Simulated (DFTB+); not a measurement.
# Run report: C3H5F2, geometry relaxation (part 1 of 3)

The run: geometry relaxation of C3H5F2, multiplicity 2, SMILES C[C](F)CF. Method and program: GFN2-xTB, R-SCC, dispersion built in (DFTB+ 25.1).

The geometry comes from this level: PBE0-D4/def2-TZVP.

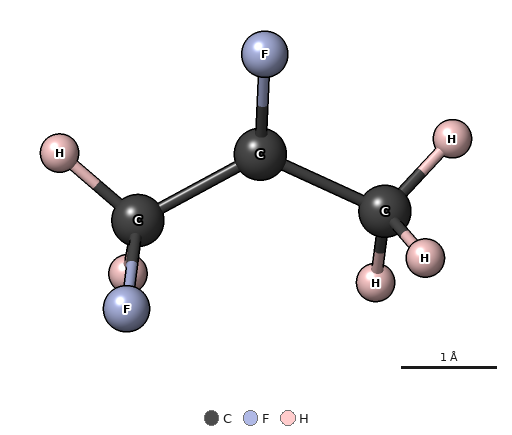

Figure 1. The structure as given in the input (ball-and-stick view, seen at a tilt). Bond lengths as drawn: C–C 1.47 Å, C–F 1.34 to 1.41 Å and C–H 1.09 to 1.10 Å.

**The input (dftb_in.hsd)**
```
Geometry = xyzFormat {
  <<< "input.xyz"
}
Driver = ConjugateGradient {
  MovedAtoms = 1:-1
  MaxForceComponent = 0.001
  MaxSteps = 100
  AppendGeometries = Yes
}
Hamiltonian = xTB {
  Method = "GFN2-xTB"
  Charge = 0
  Filling = Fermi {
    Temperature [Kelvin] = 300
  }
  SpinPolarisation = Colinear {
    UnpairedElectrons = 1
  }
  SpinConstants = {
    ShellResolvedSpin = No
    C = 0.0
    F = 0.0
    H = 0.0
  }
}
Analysis = {
  PrintForces = Yes
}
Options = {
  WriteResultsTag = Yes
}
ParserOptions = {
  ParserVersion = 14
}
```

**File input.xyz**
```
10

C      0.333500    -0.880000     0.938800
C      0.299800    -0.243900    -0.389900
F      1.465400    -0.287200    -1.058200
C     -0.602200     0.836900    -0.798500
F     -0.284700     2.048800    -0.161600
H      0.962600    -0.311600     1.637400
H      0.743700    -1.891000     0.875100
H     -0.671300    -0.932100     1.359600
H     -1.632600     0.597200    -0.525400
H     -0.531000     1.011600    -1.874400
```

Machine: 1 thread of AMD EPYC (Zen 2), 64 GiB of memory available, shared host.

Launched with:
```bash
dftb+ > output.log
```

**Log**
```
|  DFTB+ development version (commit: a23bfb2)

Reading input file 'dftb_in.hsd'
Parser version: 14

--------------------------------------------------------------------------------
WARNING!
-> This driver is deprecated and will be removed in future versions.
Please use the GeometryOptimisation driver instead.
Path: dftbplusinput/Driver/ConjugateGradient
Line: 4-9 (File: dftb_in.hsd)

Processed input in HSD format written to 'dftb_pin.hsd'

Starting initialization...
--------------------------------------------------------------------------------
OpenMP threads:              1
Chosen random seed:          1641538059
Current stacksize:           unlimited
Mode:                        Conjugate gradient relaxation
Self consistent charges:     Yes
SCC-tolerance:                 0.100000E-04
Max. scc iterations:                    100
Shell resolved Hubbard:      Yes
Spin polarisation:           Yes
Nr. of up electrons:            16.000000
Nr. of down electrons:          15.000000
Periodic boundaries:         No
Electronic solver:           Relatively robust
Mixer:                       Broyden mixer
Mixing parameter:                  0.200000
Nr. of chrg. vec. in memory:            100
Max. SCC-cycles:                        100
Nr. of moved atoms:                      10
Max. nr. of geometry steps:             100
Force tolerance:               0.100000E-02
tblite library version:      0.3.0
-> parametrization:          GFN2-xTB
-> repulsion:                Yes
-> dispersion:               Yes
-> halogen bonding:          No
-> electrostatics:           Yes
   -> isotropic:             Yes
   -> anisotropic:           Yes
   -> third-order:           Yes
Electronic temperature:              0.950045E-03 H      0.258520E-01 eV
Initial charges:             Set automatically (system chrg:   0.000E+00)
Included shells:             C:  s, p
                             F:  s, p
                             H:  s
Spin coupling constants:     C   1(s)-1(s):   0.000000E+00
                             C   1(s)-2(p):   0.000000E+00
                             C   2(p)-1(s):   0.000000E+00
                             C   2(p)-2(p):   0.000000E+00
                             F   1(s)-1(s):   0.000000E+00
                             F   1(s)-2(p):   0.000000E+00
                             F   2(p)-1(s):   0.000000E+00
                             F   2(p)-2(p):   0.000000E+00
                             H   1(s)-1(s):   0.000000E+00
Extra options:
                             Mulliken analysis
Force type                   original

--------------------------------------------------------------------------------

***  Geometry step: 0

 iSCC Total electronic   Diff electronic      SCC error
    1   -0.18435493E+02    0.00000000E+00    0.51923992E+00
    2   -0.18263562E+02   -0.18435493E+02    0.53504630E+00
    3   -0.18464615E+02    0.17193134E+00    0.14211096E+00
    4   -0.18492557E+02   -0.20105316E+00    0.72565052E-01
    5   -0.18494328E+02   -0.27941398E-01    0.24897925E-01
    6   -0.18494798E+02   -0.17710684E-02    0.64509578E-02
    7   -0.18494872E+02   -0.47090732E-03    0.37903695E-02
    8   -0.18494907E+02   -0.73574937E-04    0.12204744E-02
    9   -0.18494905E+02   -0.34870297E-04    0.27411990E-03
   10   -0.18494908E+02    0.20142925E-05    0.13068528E-03
   11   -0.18494910E+02   -0.30552555E-05    0.56167338E-04
   12   -0.18494910E+02   -0.21135804E-05    0.55685279E-04
   13   -0.18494911E+02   -0.31965037E-06    0.38403589E-05

Total Energy:                      -18.3603196730 H         -499.6097 eV
Extrapolated to 0K:                -18.3603196730 H         -499.6097 eV
Total Mermin free energy:          -18.3603196730 H         -499.6097 eV
Force related energy:              -18.3603196730 H         -499.6097 eV

Maximal force component:             0.835676E-02
Averaged force norm:                 0.519283E-02

--------------------------------------------------------------------------------

***  Geometry step: 1

 iSCC Total electronic   Diff electronic      SCC error
    1   -0.18495278E+02    0.00000000E+00    0.14561091E-01
    2   -0.18495257E+02   -0.36770104E-03    0.11577496E-01
    3   -0.18495119E+02    0.21697169E-04    0.64642477E-02
    4   -0.18495066E+02    0.13802025E-03    0.15007151E-02
    5   -0.18495048E+02    0.52519418E-04    0.52204786E-03
    6   -0.18495046E+02    0.18442647E-04    0.24169570E-03
    7   -0.18495044E+02    0.15096257E-05    0.11290516E-03
    8   -0.18495042E+02    0.25451674E-05    0.25306979E-04
    9   -0.18495042E+02    0.11512034E-05    0.12034384E-04
   10   -0.18495041E+02    0.81302248E-06    0.37233118E-05

Total Energy:                      -18.3601629952 H         -499.6055 eV
Extrapolated to 0K:                -18.3601629952 H         -499.6055 eV
Total Mermin free energy:          -18.3601629952 H         -499.6055 eV
Force related energy:              -18.3601629952 H         -499.6055 eV

Maximal force component:             0.121628E-01
Averaged force norm:                 0.902036E-02

--------------------------------------------------------------------------------

***  Geometry step: 2

 iSCC Total electronic   Diff electronic      SCC error
    1   -0.18494994E+02    0.00000000E+00    0.78093216E-02
    2   -0.18495045E+02    0.47306885E-04    0.62233035E-02
    3   -0.18495140E+02   -0.50859230E-04    0.34663810E-02
    4   -0.18495170E+02   -0.94837284E-04    0.88594467E-03
    5   -0.18495178E+02   -0.30412754E-04    0.19888065E-03
    6   -0.18495180E+02   -0.77920181E-05    0.11934538E-03
    7   -0.18495181E+02   -0.16777840E-05    0.58715636E-04
    8   -0.18495182E+02   -0.10710122E-05    0.13700219E-04
    9   -0.18495182E+02   -0.99066400E-06    0.30306391E-05

Total Energy:                      -18.3606157133 H         -499.6178 eV
Extrapolated to 0K:                -18.3606157133 H         -499.6178 eV
Total Mermin free energy:          -18.3606157133 H         -499.6178 eV
Force related energy:              -18.3606157133 H         -499.6178 eV

Maximal force component:             0.540345E-02
Averaged force norm:                 0.306801E-02

--------------------------------------------------------------------------------

***  Geometry step: 3

 iSCC Total electronic   Diff electronic      SCC error
    1   -0.18494308E+02    0.00000000E+00    0.69177169E-02
    2   -0.18494322E+02    0.87448198E-03    0.55875057E-02
    3   -0.18494353E+02   -0.13877869E-04    0.16197763E-02
    4   -0.18494352E+02   -0.31771174E-04    0.33755381E-03
    5   -0.18494355E+02    0.14982559E-05    0.12025840E-03
    6   -0.18494356E+02   -0.28248015E-05    0.68062885E-04
    7   -0.18494356E+02   -0.80701000E-06    0.34828208E-04
    8   -0.18494356E+02   -0.33917910E-06    0.53610804E-05

Total Energy:                      -18.3607899782 H         -499.6225 eV
Extrapolated to 0K:                -18.3607899782 H         -499.6225 eV
Total Mermin free energy:          -18.3607899782 H         -499.6225 eV
Force related energy:              -18.3607899782 H         -499.6225 eV

Maximal force component:             0.247908E-02
Averaged force norm:                 0.176674E-02

--------------------------------------------------------------------------------

***  Geometry step: 4

 iSCC Total electronic   Diff electronic      SCC error
    1   -0.18492503E+02    0.00000000E+00    0.11146426E-01
    2   -0.18492525E+02    0.18534405E-02    0.89998392E-02
    3   -0.18492568E+02   -0.22421132E-04    0.25911384E-02
    4   -0.18492563E+02   -0.42188078E-04    0.53626985E-03
    5   -0.18492568E+02    0.42030114E-05    0.19804226E-03
    6   -0.18492569E+02   -0.44818571E-05    0.11226287E-03
    7   -0.18492570E+02   -0.14418726E-05    0.55777397E-04
    8   -0.18492570E+02   -0.51874624E-06    0.84418929E-05

Total Energy:                      -18.3605265633 H         -499.6153 eV
Extrapolated to 0K:                -18.3605265633 H         -499.6153 eV
Total Mermin free energy:          -18.3605265633 H         -499.6153 eV
Force related energy:              -18.3605265633 H         -499.6153 eV

Maximal force component:             0.789012E-02
Averaged force norm:                 0.553852E-02

--------------------------------------------------------------------------------

***  Geometry step: 5

 iSCC Total electronic   Diff electronic      SCC error
    1   -0.18494234E+02    0.00000000E+00    0.99323902E-02
    2   -0.18494226E+02   -0.16637562E-02    0.80181940E-02
    3   -0.18494189E+02    0.83559282E-05    0.22952368E-02
    4   -0.18494195E+02    0.36304364E-04    0.48124475E-03
    5   -0.18494190E+02   -0.52675356E-05    0.17558345E-03
    6   -0.18494189E+02    0.43933010E-05    0.10217140E-03
    7   -0.18494189E+02    0.89071525E-06    0.52016416E-04
    8   -0.18494188E+02    0.54202007E-06    0.74867059E-05

Total Energy:                      -18.3607941205 H         -499.6226 eV
Extrapolated to 0K:                -18.3607941205 H         -499.6226 eV
Total Mermin free energy:          -18.3607941205 H         -499.6226 eV
Force related energy:              -18.3607941205 H         -499.6226 eV

Maximal force component:             0.299809E-02
Averaged force norm:                 0.196483E-02

--------------------------------------------------------------------------------

***  Geometry step: 6

 iSCC Total electronic   Diff electronic      SCC error
    1   -0.18492928E+02    0.00000000E+00    0.78613498E-02
    2   -0.18492911E+02    0.12602350E-02    0.59919933E-02
    3   -0.18492854E+02    0.17391870E-04    0.25787520E-02
    4   -0.18492863E+02    0.56583965E-04    0.57182936E-03
    5   -0.18492869E+02   -0.86992238E-05    0.16891247E-03
    6   -0.18492872E+02   -0.64724159E-05    0.88889554E-04
    7   -0.18492873E+02   -0.30053099E-05    0.49397008E-04
    8   -0.18492874E+02   -0.11532339E-05    0.37288071E-05

Total Energy:                      -18.3607939608 H         -499.6226 eV
Extrapolated to 0K:                -18.3607939608 H         -499.6226 eV
Total Mermin free energy:          -18.3607939608 H         -499.6226 eV
Force related energy:              -18.3607939608 H         -499.6226 eV

Maximal force component:             0.415180E-02
Averaged force norm:                 0.307543E-02

--------------------------------------------------------------------------------

***  Geometry step: 7

 iSCC Total electronic   Diff electronic      SCC error
    1   -0.18493533E+02    0.00000000E+00    0.39129503E-02
    2   -0.18493546E+02   -0.65836252E-03    0.29816508E-02
    3   -0.18493576E+02   -0.13529215E-04    0.12946161E-02
    4   -0.18493572E+02   -0.29401639E-04    0.28884369E-03
    5   -0.18493569E+02    0.34205824E-05    0.83461787E-04
    6   -0.18493567E+02    0.32887838E-05    0.44128549E-04
    7   -0.18493567E+02    0.14549050E-05    0.24736627E-04
    8   -0.18493566E+02    0.54293204E-06    0.18273203E-05

Total Energy:                      -18.3608512011 H         -499.6242 eV
Extrapolated to 0K:                -18.3608512011 H         -499.6242 eV
Total Mermin free energy:          -18.3608512011 H         -499.6242 eV
Force related energy:              -18.3608512011 H         -499.6242 eV

Maximal force component:             0.155371E-02
Averaged force norm:                 0.118278E-02

--------------------------------------------------------------------------------

***  Geometry step: 8

 iSCC Total electronic   Diff electronic      SCC error
    1   -0.18494444E+02    0.00000000E+00    0.26098149E-02
    2   -0.18494448E+02   -0.87795608E-03    0.20863304E-02
    3   -0.18494463E+02   -0.35538156E-05    0.45477638E-03
    4   -0.18494469E+02   -0.15297375E-04    0.20651204E-03
    5   -0.18494471E+02   -0.53936176E-05    0.39778842E-04
    6   -0.18494471E+02   -0.25125718E-05    0.23692260E-04
    7   -0.18494471E+02   -0.14819843E-06    0.12743396E-04
    8   -0.18494471E+02    0.46109566E-07    0.20822101E-05

Total Energy:                      -18.3608903590 H         -499.6252 eV
Extrapolated to 0K:                -18.3608903590 H         -499.6252 eV
Total Mermin free energy:          -18.3608903590 H         -499.6252 eV
Force related energy:              -18.3608903590 H         -499.6252 eV

Maximal force component:             0.146863E-02
Averaged force norm:                 0.123741E-02

--------------------------------------------------------------------------------

***  Geometry step: 9

 iSCC Total electronic   Diff electronic      SCC error
    1   -0.18495803E+02    0.00000000E+00    0.41860202E-02
    2   -0.18495808E+02   -0.13321582E-02    0.33491233E-02
    3   -0.18495830E+02   -0.50979377E-05    0.72317970E-03
    4   -0.18495838E+02   -0.21636758E-04    0.33427228E-03
    5   -0.18495842E+02   -0.84657347E-05    0.64054621E-04
    6   -0.18495843E+02   -0.39711973E-05    0.41128339E-04
    7   -0.18495843E+02   -0.22432341E-06    0.19826202E-04
    8   -0.18495842E+02    0.98734720E-07    0.32310519E-05

Total Energy:                      -18.3608387442 H         -499.6238 eV
Extrapolated to 0K:                -18.3608387442 H         -499.6238 eV
Total Mermin free energy:          -18.3608387442 H         -499.6238 eV
Force related energy:              -18.3608387442 H         -499.6238 eV

Maximal force component:             0.431902E-02
Averaged force norm:                 0.348096E-02

--------------------------------------------------------------------------------

***  Geometry step: 10

 iSCC Total electronic   Diff electronic      SCC error
    1   -0.18494698E+02    0.00000000E+00    0.36088696E-02
    2   -0.18494695E+02    0.11440781E-02    0.28874008E-02
    3   -0.18494677E+02    0.31266585E-05    0.62985085E-03
    4   -0.18494670E+02    0.18153395E-04    0.29053203E-03
    5   -0.18494666E+02    0.71465271E-05    0.55657027E-04
    6   -0.18494666E+02    0.34592841E-05    0.35846293E-04
    7   -0.18494666E+02    0.17481484E-06    0.17099764E-04
    8   -0.18494667E+02   -0.93080949E-07    0.27852762E-05

Total Energy:                      -18.3608917712 H         -499.6253 eV
Extrapolated to 0K:                -18.3608917712 H         -499.6253 eV
Total Mermin free energy:          -18.3608917712 H         -499.6253 eV
Force related energy:              -18.3608917712 H         -499.6253 eV

Maximal force component:             0.163468E-02
Averaged force norm:                 0.148947E-02

--------------------------------------------------------------------------------

***  Geometry step: 11

 iSCC Total electronic   Diff electronic      SCC error
    1   -0.18494920E+02    0.00000000E+00    0.23117312E-02
    2   -0.18494930E+02   -0.25327408E-03    0.18405506E-02
    3   -0.18494969E+02   -0.10427434E-04    0.36147077E-03
    4   -0.18494970E+02   -0.38278148E-04    0.10468872E-03
    5   -0.18494969E+02   -0.15356512E-05    0.34996879E-04
    6   -0.18494969E+02    0.13620153E-05    0.11604835E-04
    7   -0.18494969E+02    0.11485561E-06    0.52803393E-05

Total Energy:                      -18.3609447048 H         -499.6267 eV
Extrapolated to 0K:                -18.3609447048 H         -499.6267 eV
Total Mermin free energy:          -18.3609447048 H         -499.6267 eV
Force related energy:              -18.3609447048 H         -499.6267 eV

Maximal force component:             0.122049E-02
Averaged force norm:                 0.105001E-02

--------------------------------------------------------------------------------

***  Geometry step: 12

 iSCC Total electronic   Diff electronic      SCC error
    1   -0.18495310E+02    0.00000000E+00    0.36743190E-02
    2   -0.18495326E+02   -0.34118367E-03    0.29267499E-02
    3   -0.18495383E+02   -0.15660976E-04    0.54023948E-03
    4   -0.18495385E+02   -0.57722082E-04    0.16734352E-03
    5   -0.18495383E+02   -0.20571265E-05    0.62536067E-04
    6   -0.18495383E+02    0.20133886E-05    0.19107734E-04
    7   -0.18495383E+02    0.38674612E-06    0.87132831E-05

Total Energy:                      -18.3609650995 H         -499.6273 eV
Extrapolated to 0K:                -18.3609650995 H         -499.6273 eV
Total Mermin free energy:          -18.3609650995 H         -499.6273 eV
Force related energy:              -18.3609650995 H         -499.6273 eV

Maximal force component:             0.211250E-02
Averaged force norm:                 0.179091E-02

--------------------------------------------------------------------------------

***  Geometry step: 13

 iSCC Total electronic   Diff electronic      SCC error
    1   -0.18495308E+02    0.00000000E+00    0.88853437E-03
    2   -0.18495304E+02    0.75142354E-04    0.70851259E-03
    3   -0.18495291E+02    0.35693910E-05    0.12624744E-03
    4   -0.18495290E+02    0.13453653E-04    0.40029224E-04
    5   -0.18495291E+02    0.42657257E-06    0.11474519E-04
    6   -0.18495291E+02   -0.54455010E-06    0.28499694E-05

Total Energy:                      -18.3609676570 H         -499.6274 eV
Extrapolated to 0K:                -18.3609676570 H         -499.6274 eV
Total Mermin free energy:          -18.3609676570 H         -499.6274 eV
Force related energy:              -18.3609676570 H         -499.6274 eV

Maximal force component:             0.171960E-02
Averaged force norm:                 0.150250E-02
```

Time and hardware: the DFTB+ run behind this (10 atoms in its input) needed 0.66 s (wall time) on one thread of AMD EPYC 7R32 (Zen 2). The machine was shared with other jobs, which can slow a run.
